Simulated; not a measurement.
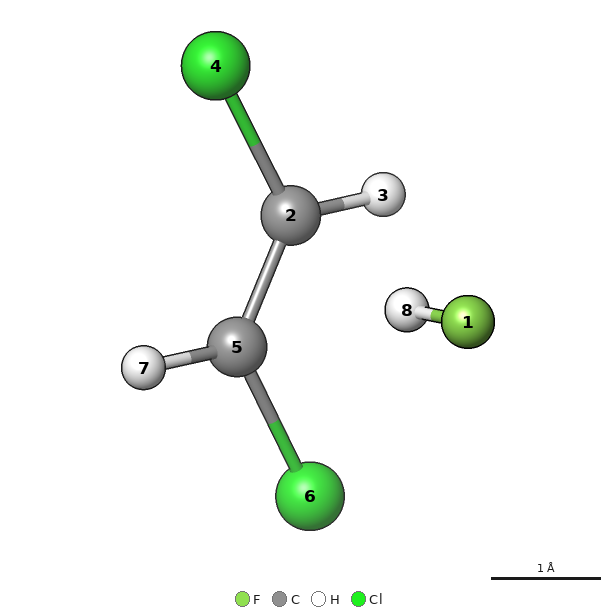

Numbered structure. The geometry was computed by an optimisation with PBE0-D4/def2-TZVP.

What are the angles Cl4–C2–C5, H3–C2–C5, H3–C2–Cl4?

```tsv
angle	degrees
Cl4–C2–C5	121.8
H3–C2–C5	123.0
H3–C2–Cl4	115.1
```

Run time: the PBE0-D4/def2-TZVP run behind this (8 atoms in its input) needed 32 s on 4 threads (processor not recorded). The program was a development build.
